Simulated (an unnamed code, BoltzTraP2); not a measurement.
## Strain and the band edges of KLaSe2 (invented, started as CuAu-ordered zincblende)

Aim: how do the band edges of KLaSe2 (invented, started as CuAu-ordered zincblende) move and split under small strains? The cell was relaxed beforehand at this level; its volume lies 17.2 % under that of the starting entry.

Calculated with the unnamed code; DFT PBEsol, scalar-relativistic, plane waves, PAW.

### 1. Starting point

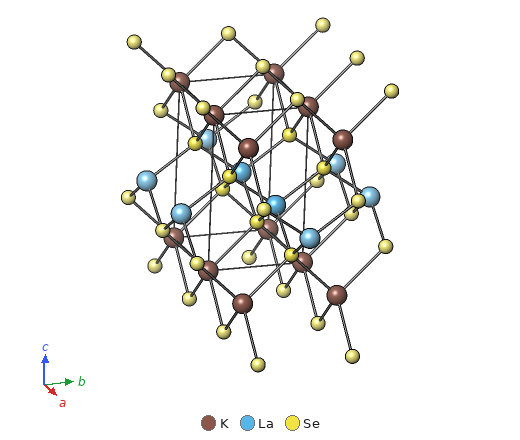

The starting structure, seen slightly off an axis (potassium brown, lanthanum blue, selenium yellow). 2×1×1 cells are drawn. Some periodic images of atoms are drawn too.

As a file:

```cif
data_structure
_symmetry_space_group_name_H-M 'P-4m2'
_symmetry_Int_Tables_number 115
_cell_length_a 4.6666
_cell_length_b 4.6666
_cell_length_c 7.6763
_cell_angle_alpha 90.000
_cell_angle_beta 90.000
_cell_angle_gamma 90.000
_cell_volume 167.17
loop_
_atom_site_label
_atom_site_type_symbol
_atom_site_symmetry_multiplicity
_atom_site_Wyckoff_symbol
_atom_site_fract_x
_atom_site_fract_y
_atom_site_fract_z
_atom_site_occupancy
K1 K 1 a 0.00000 0.00000 0.00000 1
La1 La 1 c 0.50000 0.50000 0.50000 1
Se1 Se 2 g 0.00000 0.50000 0.28668 1
```

### 2. Tighter thresholds

The runs that follow take small differences, which need a base closer to rest than an ordinary relaxation gives.

Input file input.yaml:

```yaml
crystal:
  lattice:
    - [4.6666210657, 0.0, 0.0]
    - [0.0, 4.6666210657, 0.0]
    - [0.0, 0.0, 7.6763243236]
  atoms:
    - { symbol: K, position: [0.0, 0.0, 0.0] }
    - { symbol: La, position: [0.5, 0.5, 0.5] }
    - { symbol: Se, position: [0.0, 0.5, 0.2866820931] }
    - { symbol: Se, position: [0.5, 0.0, 0.7133179069] }
kpoints:
  mp_grid: { grid: [6, 6, 4] }
hamiltonian:
  xc: pbesol
scf:
  occupations: { method: fixed }
output:
  forces: true
  stress: true
  eigenvalues: true
  write_density: true
  write_potential: true
  elf: true
  volumetric_format: npy
relax:
  adjacent_minimum: "off"
  f_tol: 0.001
  max_steps: 60
  cell: { stress_tol: 0.01 }
```

The run is started by

```sh
> dft run input.yaml --threads 2 --pin off --max-ram 5120MiB --backend cpu --events-out ev --progress --plain --runs-dir out
```

Numbers of over 12 decimals in the logs are rounded to 6 here.

The log of the run:

```text
Engine: dft, x86_64-unknown-linux-gnu
Pseudopotentials: kind: paw
Pseudopotential: K, paw, valence charge 9, recommended cutoff 420 eV (normal), K.paw
Pseudopotential: La, paw, valence charge 11, recommended cutoff 420 eV (normal), La.paw
Pseudopotential: Se, paw, valence charge 16, recommended cutoff 420 eV (normal), Se.paw
Functional definition: PBEsol
  exchange = pbesol_x
[...]
F+E_penalty+E_count = -18531.58672018 eV   max|allowed force component| = 1.344e-4 eV/Å   (the final SCF, on the basis selected at the relaxed cell)
  cell:  # Å, volume = 167.1700 Å³
    - [4.6666210657, 0.0, 0.0]
    - [0.0, 4.6666210657, 0.0]
    - [0.0, 0.0, 7.6763243236]
  atoms:
    - { symbol: K, position: [0.0, 0.0, 0.0] }
    - { symbol: La, position: [0.500000, 0.500000, 0.5] }
    - { symbol: Se, position: [0.0, 0.500000, 0.2866820931] }
    - { symbol: Se, position: [0.500000, 0.0, 0.7133179069] }
[key lines of the parts left out:]
SCF converged after 7 iterations
Free energy (F): -18531.586720 eV
Fermi energy:    3.360869 eV
P = ⅓ Tr σ = -0.0035 GPa (-0.035 kbar)
```

Elapsed: 5.1 s, on 2 threads of AMD EPYC 9R45, shared host; peak memory 0.56 GiB.

Little changed from the start: no atom moved by 0.005 Å and no cell edge by 0.1 %.

Numbers from this step:

```yaml
free_energy: -18531.5867 eV
pressure: -0.003469 GPa
energy_per_atom: -4632.8967 eV
volume_per_atom: 41.79 Å³
vbm_k: 0, 0, 0
cbm_k: 0, 0, 0
gap_on_the_ground_state_mesh: 2.332 eV
direct_gap_on_the_ground_state_mesh: 2.332 eV
```

### 3. Curvature at the band edges

Central differences along 13 directions give the curvature at each extremum. Two step lengths are used, which the caption names.

input.yaml, the sections that differ from step 2:

```yaml
scf:
  occupations: { method: gaussian, width: 0.01 }
  n_extra_bands: 10
output:
  eigenvalues: true
  eigenstates:
    kpoints:
      - [0.0, 0.0, 0.0]
      - [0.005941726, 0.0, 0.0]
      - [0.0, 0.005941726, 0.0]
      - [0.0, 0.0, 0.0097738]
      - [0.004201435, 0.004201435, 0.0]
      - [0.004201435, -0.004201435, 0.0]
      - [0.004201435, 0.0, 0.00691112]
      - [0.004201435, 0.0, -0.00691112]
      [... 204 more points cut here ...]
checkpoint:
  read: start.run
  write: ck
  compress: false
  write_wavefunctions: false
  write_every: 100000
# crystal, kpoints, hamiltonian: as in step 2
# relax: removed
```

The log of the run:

```text
Warning: checkpoint.read: basis.xc_grid differs: saved 2, current 1 (points along each axis for each point of the dense box; where the key is left out runs that use forces, runs that use the stress, dielectric runs by a finite field, finite-displacement phonons, runs of phonons.displacement_patterns under a GGA or a meta-GGA, phonons by method: dfpt, dielectric runs by the response, runs on support functions, runs on [...]
[...]
--- Band table (eV; the first three rows and the last of 30) ---
  k-point 0: bands = [... 22 lower, 2.2368, 2.2368, 3.3609, 3.3609, 5.6931, 6.4100, 6.5770, 6.6178, ... 6 higher]
  k-point 1: bands = [... 22 lower, 2.2452, 2.2452, 3.3449, 3.3449, 5.8896, 6.4089, 6.5764, 6.6188, ... 6 higher]
  k-point 2: bands = [... 22 lower, 2.2539, 2.2539, 3.3287, 3.3287, 6.1065, 6.4186, 6.5759, 6.6197, ... 6 higher]
  k-point 29: bands = [... 22 lower, 2.6764, 2.7172, 2.9815, 2.9815, 6.2314, 6.2314, 6.4945, 6.5500, ... 6 higher]
[key lines of the parts left out:]
SCF converged after 2 iterations
Free energy (F): -18531.586763 eV
Fermi energy:    4.526996 eV
```

The job ended after 12 s (2 threads; peak memory 0.89 GiB).

Numbers from this step:

```yaml
free_energy: -18531.5868 eV
gap: 2.332 eV
least_direct_gap_at_the_extrema: 2.332 eV
```

Principal masses from central differences at 0.008 and 0.03 1/Å; none where several bands meet, where no mass tensor could be fitted or where the gap at the point is too small for a parabola. Band extrema:

| band | point | k1 | k2 | k3 | valleys in the zone | degeneracy | E - E_VBM (eV) | direct gap there (eV) | m1 (m_e) | m2 (m_e) | m3 (m_e) | DOS mass of one valley (m_e) | conductivity mass (m_e) | non-parabolicity (1/eV) |
| --- | --- | --- | --- | --- | --- | --- | --- | --- | --- | --- | --- | --- | --- | --- |
| conduction | Γ | 0 | 0 | 0 | 1 | 1 | 2.332 | 2.332 | 0.496 | 0.496 | 0.684 | 0.552 | 0.546 | - |
| conduction | Γ-M 0.82 | 0.4099 | 0.4099 | 0 | 4 | 1 | 2.844 | 3.199 | 1.22 | 2.54 | 5.63 | 2.59 | 2.15 | - |
| valence | Γ | 0 | 0 | 0 | 1 | 2 | 0 | 2.332 | - | - | - | - | - | - |
| valence | A | -0.5 | -0.5 | -0.5 | 1 | 2 | -0.3794 | 3.25 | - | - | - | - | - | - |

The refined gap is 2.332 eV, within a few meV of the value on the ground-state mesh. Spin–orbit coupling is left out, and with these heavy atoms it can move the edges and change the masses.

### 4. Strained cell: uniform, +0.5 %

Uniform scaling of the cell gives the volume potentials and the stiffness against it.

The cell differs from the one that the last finished run ended in (a 4.667 → 4.690 Å, b 4.667 → 4.690 Å, c 7.676 → 7.715 Å).

Input file input.yaml:

```yaml
crystal:
  lattice:
    - [4.689954171, 0.0, 0.0]
    - [0.0, 4.689954171, 0.0]
    - [0.0, 0.0, 7.7147059452]
  atoms:
    - { symbol: K, position: [0.0, 0.0, 0.0] }
    - { symbol: La, position: [0.5, 0.5, 0.5] }
    - { symbol: Se, position: [0.0, 0.5, 0.2866820931] }
    - { symbol: Se, position: [0.5, 0.0, 0.7133179069] }
kpoints:
  mp_grid: { grid: [6, 6, 4] }
hamiltonian:
  xc: pbesol
scf:
  occupations: { method: gaussian, width: 0.01 }
  n_extra_bands: 8
output:
  forces: true
  stress: true
  eigenvalues: true
  eigenstates:
    kpoints:
      - [0.0, 0.0, 0.0]
      - [-0.409869824, -0.409869824, 0.0]
      - [-0.409869824, 0.409869824, 0.0]
      - [0.0, 0.0, 0.0]
  write_potential: true
  volumetric_format: npy
relax:
  adjacent_minimum: "off"
  f_tol: 0.002
  max_steps: 30
```

The log of the run:

```text
[...]
k-point 29: bands = [... 22 lower, 2.5907, 2.6009, 2.8739, 2.8739, 6.1147, 6.1147, 6.3563, 6.4117, ... 4 higher]
--- Relaxed structure (4 steps of the walk, 4 accepted, 0 SCFs on fresh bases) ---
  F+E_penalty+E_count = -18531.58419493 eV   max|allowed force component| = 1.122e-4 eV/Å
  atoms:
    - { symbol: K, position: [0, 0.0, 0.0] }
    - { symbol: La, position: [0.5, 0.5, 0.5] }
    - { symbol: Se, position: [0, 0.5, 0.288337] }
    - { symbol: Se, position: [0.5, 0.0, 0.711663] }
[key lines of the parts left out:]
SCF converged after 3 iterations
Free energy (F): -18531.584195 eV
Fermi energy:    4.411102 eV
P = ⅓ Tr σ = -0.3133 GPa (-3.133 kbar)
```

Elapsed: 8.8 s, on 2 threads; peak memory 0.57 GiB; 17 s of CPU time.

The steps of the relaxation:

| step | energy less that of the first step (eV) | largest force component (eV/Å) |
| --- | --- | --- |
| 1 | 0.0000 | 0.0776 |
| 2 | -0.0007 | 0.0395 |
| 3 | -0.0010 | 0.0002 |
| 4 | -0.0010 | 0.0001 |

The run keeps the 8 symmetry operations that it works with, so distortions that break them were not tested.

The atoms that moved most (Å):

```csv
atom,dx,dy,dz,length
Se4,0.000,0.000,-0.013,0.013
Se3,0.000,0.000,0.013,0.013
```

The relaxed structure:

```xyz
4
Lattice="4.6900 0.0000 0.0000 0.0000 4.6900 0.0000 0.0000 0.0000 7.7147" Properties=species:S:1:pos:R:3 pbc="T T T"
K     0.0000    0.0000    0.0000
La    2.3450    2.3450    3.8574
Se    0.0000    2.3450    2.2244
Se    2.3450    0.0000    5.4903
```

From the run's Fermi level; bands 1 to 26 are filled. Levels at the listed points:

```
     k1       k2  k3  band 24 (eV)  band 25 (eV)  band 26 (eV)  band 27 (eV)  band 28 (eV)  band 29 (eV)
      0        0   0        -2.278         -1.16         -1.16          1.16         1.873         2.024
-0.4099  -0.4099   0        -1.648        -1.627         -1.51         1.678         1.731         1.963
-0.4099   0.4099   0        -1.648        -1.627         -1.51         1.678         1.731         1.963
      0        0   0        -2.278         -1.16         -1.16          1.16         1.873         2.024
```

The pressure is -0.31 GPa.

First to last step the energy falls by 0.001 eV; the largest move, 0.013 Å, is that of Se3 and 1 other atom alike.

### 5. Strained cell: uniform, -0.5 %

The same strain reversed: the difference of the two runs gives the linear term.

The cell differs from the one that the last finished run ended in (a 4.690 → 4.643 Å, b 4.690 → 4.643 Å, c 7.715 → 7.638 Å).

input.yaml, as its differences from that of step 4:

```diff
@@ -2,5 +2,5 @@
   lattice:
-    - [4.689954171, 0.0, 0.0]
-    - [0.0, 4.689954171, 0.0]
-    - [0.0, 0.0, 7.7147059452]
+    - [4.6432879604, 0.0, 0.0]
+    - [0.0, 4.6432879604, 0.0]
+    - [0.0, 0.0, 7.637942702]
   atoms:
```

The log of the run:

```text
[...]
Crystal: 4 atoms, lattice volume = 164.675 Å³
Basis set: ecut = 420 eV, 3209 PW (Γ), exchange–correlation on 64×64×108 points (8 copies of the dense FFT grid, shifted against one another)
Bands: 34, of which v1, the nominal top of the filled ones, is band 26 counted from 1 (25 counted from 0)
Symmetry: 8 space group operations
[...]
k-point 29: bands = [... 22 lower, 2.7647, 2.8357, 3.0922, 3.0922, 6.3505, 6.3505, 6.6360, 6.6915, ... 4 higher]
--- Relaxed structure (4 steps of the walk, 4 accepted, 0 SCFs on fresh bases) ---
  F+E_penalty+E_count = -18531.58420916 eV   max|allowed force component| = 1.775e-4 eV/Å
  atoms:
    - { symbol: K, position: [0, 0.0, 0] }
    - { symbol: La, position: [0.500000, 0.500000, 0.5] }
    - { symbol: Se, position: [0, 0.500000, 0.285056] }
    - { symbol: Se, position: [0.500000, 0.0, 0.714944] }
[key lines of the parts left out:]
SCF converged after 3 iterations
Free energy (F): -18531.584209 eV
Fermi energy:    4.645389 eV
P = ⅓ Tr σ = 0.3304 GPa (3.304 kbar)
```

It took 9.1 s on 2 threads; peak memory 0.55 GiB; 18 s of CPU time.

Step by step:

```csv
step,energy less that of the first step (eV),largest force component (eV/Å)
1,0.0000,0.0809
2,-0.0006,0.0483
3,-0.0010,0.0002
4,-0.0010,0.0002
```

Forces are held to the 8 operations that the run works with; a distortion that breaks them can't arise in this run.

The atoms that moved most (Å):

| atom | dx | dy | dz | length |
| --- | --- | --- | --- | --- |
| Se3 | 0.000 | 0.000 | -0.012 | 0.012 |
| Se4 | 0.000 | 0.000 | 0.012 | 0.012 |

The relaxed structure:

```xyz
4
Lattice="4.6433 0.0000 0.0000 0.0000 4.6433 0.0000 0.0000 0.0000 7.6379" Properties=species:S:1:pos:R:3 pbc="T T T"
K     0.0000    0.0000    0.0000
La    2.3216    2.3216    3.8190
Se    0.0000    2.3216    2.1772
Se    2.3216    0.0000    5.4607
```

From the run's Fermi level; bands 1 to 26 are filled. Levels at the listed points:

```
     k1       k2  k3  band 24 (eV)  band 25 (eV)  band 26 (eV)  band 27 (eV)  band 28 (eV)  band 29 (eV)
      0        0   0        -2.303        -1.171        -1.171         1.171         1.892         2.076
-0.4099  -0.4099   0        -1.666        -1.659        -1.529         1.678         1.731          2.01
-0.4099   0.4099   0        -1.666        -1.659        -1.529         1.678         1.731          2.01
      0        0   0        -2.303        -1.171        -1.171         1.171         1.892         2.076
```

The pressure is 0.33 GPa.

### 6. Strained cell: along x, +0.5 %

A stretch along x gives the potentials and stresses for that axis.

The cell differs from the one that the last finished run ended in (a 4.643 → 4.690 Å, b 4.643 → 4.667 Å, c 7.638 → 7.676 Å).

input.yaml, as its differences from that of step 5:

```diff
@@ -2,5 +2,5 @@
   lattice:
-    - [4.6432879604, 0.0, 0.0]
-    - [0.0, 4.6432879604, 0.0]
-    - [0.0, 0.0, 7.637942702]
+    - [4.689954171, 0.0, 0.0]
+    - [0.0, 4.6666210657, 0.0]
+    - [0.0, 0.0, 7.6763243236]
   atoms:
```

The log of the run:

```text
[...]
Crystal: 4 atoms, lattice volume = 168.006 Å³
Basis set: ecut = 420 eV, 3241 PW (Γ), exchange–correlation on 64×64×108 points (8 copies of the dense FFT grid, shifted against one another)
Bands: 34, of which v1, the nominal top of the filled ones, is band 26 counted from 1 (25 counted from 0)
Symmetry: 4 space group operations
[...]
k-point 47: bands = [... 22 lower, 2.6490, 2.6738, 2.9411, 2.9531, 6.1891, 6.1904, 6.4461, 6.5007, ... 4 higher]
--- Relaxed structure (4 steps of the walk, 3 accepted, 0 SCFs on fresh bases) ---
  F+E_penalty+E_count = -18531.58629721 eV   max|allowed force component| = 8.495e-4 eV/Å
  atoms:
    - { symbol: K, position: [0.0, 0.0, -0.000405405] }
    - { symbol: La, position: [0.5, 0.5, 0.499551] }
    - { symbol: Se, position: [0.0, 0.5, 0.287689] }
    - { symbol: Se, position: [0.5, 0.0, 0.713165] }
[key lines of the parts left out:]
SCF converged after 5 iterations
Free energy (F): -18531.586297 eV
Fermi energy:    4.492099 eV
P = ⅓ Tr σ = -0.1035 GPa (-1.035 kbar)
```

Wall time 14 s (2 threads); peak memory 0.63 GiB; 28 s of CPU time.

The steps of the relaxation:

```
step  energy less that of the first step (eV)  largest force component (eV/Å)
   1                                   0.0000                          0.0585
   2                                   0.0000                          0.0733
   3                                  -0.0003                          0.0156
   4                                  -0.0003                          0.0008
```

Relaxation step 2 was tried and not accepted.

Forces are held to the 4 operations that the run works with; a distortion that breaks them can't arise in this run.

Final coordinates:

```xyz
4
Lattice="4.6900 0.0000 0.0000 0.0000 4.6666 0.0000 0.0000 0.0000 7.6763" Properties=species:S:1:pos:R:3 pbc="T T T"
K     0.0000    0.0000   -0.0031
La    2.3450    2.3333    3.8347
Se    0.0000    2.3333    2.2084
Se    2.3450    0.0000    5.4745
```

From the run's Fermi level; bands 1 to 26 are filled. Levels at the listed points:

| k1 | k2 | k3 | band 24 (eV) | band 25 (eV) | band 26 (eV) | band 27 (eV) | band 28 (eV) | band 29 (eV) |
| --- | --- | --- | --- | --- | --- | --- | --- | --- |
| 0 | 0 | 0 | -2.288 | -1.182 | -1.161 | 1.161 | 1.876 | 2.036 |
| -0.4099 | -0.4099 | 0 | -1.658 | -1.638 | -1.52 | 1.672 | 1.726 | 1.972 |
| -0.4099 | 0.4099 | 0 | -1.658 | -1.638 | -1.52 | 1.672 | 1.726 | 1.972 |
| 0 | 0 | 0 | -2.288 | -1.182 | -1.161 | 1.161 | 1.876 | 2.036 |

### 7. Strained cell: along x, -0.5 %

The opposite sign, so that central differences cancel the even orders.

The cell differs from the one that the last finished run ended in (a 4.690 → 4.643 Å).

input.yaml, as its differences from that of step 6:

```diff
@@ -2,3 +2,3 @@
   lattice:
-    - [4.689954171, 0.0, 0.0]
+    - [4.6432879604, 0.0, 0.0]
     - [0.0, 4.6666210657, 0.0]
```

The log of the run:

```text
[...]
Crystal: 4 atoms, lattice volume = 166.334 Å³
Basis set: ecut = 420 eV, 3221 PW (Γ), exchange–correlation on 64×64×108 points (8 copies of the dense FFT grid, shifted against one another)
Bands: 34, of which v1, the nominal top of the filled ones, is band 26 counted from 1 (25 counted from 0)
Symmetry: 4 space group operations
[...]
--- Relaxed structure (4 steps of the walk, 3 accepted, 0 SCFs on fresh bases) ---
  F+E_penalty+E_count = -18531.58635924 eV   max|allowed force component| = 9.941e-4 eV/Å
  atoms:
    - { symbol: K, position: [1.1610439083570735e-19, 0.0, 0.000421715] }
    - { symbol: La, position: [0.500000, 0.500000, 0.500442] }
    - { symbol: Se, position: [-2.7441897771228206e-19, 0.500000, 0.285685] }
    - { symbol: Se, position: [0.500000, 0.0, 0.713451] }
[key lines of the parts left out:]
SCF converged after 5 iterations
Free energy (F): -18531.586359 eV
Fermi energy:    4.572599 eV
P = ⅓ Tr σ = 0.0989 GPa (0.989 kbar)
```

It took 14 s on 2 threads; peak memory 0.62 GiB.

The steps of the relaxation:

| step | energy less that of the first step (eV) | largest force component (eV/Å) |
| --- | --- | --- |
| 1 | 0.0000 | 0.0607 |
| 2 | 0.0000 | 0.0784 |
| 3 | -0.0003 | 0.0152 |
| 4 | -0.0003 | 0.0010 |

Relaxation step 2 was tried and not accepted.

The run keeps the 4 symmetry operations that it works with, so distortions that break them were not tested.

Final coordinates:

```xyz
4
Lattice="4.6433 0.0000 0.0000 0.0000 4.6666 0.0000 0.0000 0.0000 7.6763" Properties=species:S:1:pos:R:3 pbc="T T T"
K     0.0000    0.0000    0.0032
La    2.3216    2.3333    3.8416
Se    0.0000    2.3333    2.1930
Se    2.3216    0.0000    5.4767
```

From the run's Fermi level; bands 1 to 26 are filled. Levels at the listed points:

```csv
k1,k2,k3,band 24 (eV),band 25 (eV),band 26 (eV),band 27 (eV),band 28 (eV),band 29 (eV)
0,0,0,-2.293,-1.181,-1.16,1.16,1.879,2.054
-0.4099,-0.4099,0,-1.67,-1.655,-1.531,1.674,1.727,1.99
-0.4099,0.4099,0,-1.67,-1.655,-1.531,1.674,1.727,1.99
0,0,0,-2.293,-1.181,-1.16,1.16,1.879,2.054
```

First to last step the energy falls by 0.000 eV; the largest move, 0.008 Å, is that of Se3.

(Part 1 of 2 ends here.)

[Launcher and loader lines and one remark on files are left out of these logs.]

[Logs are printed without paths, hosts, clocks, repeated set-up lines and the standing remarks that a program may print on its own settings, such as how far it seeks lower states.]

[Hosts, paths, dates, database ids (printed as entryN), source tags and the programs' standing remarks are cut or masked in the printed files.]
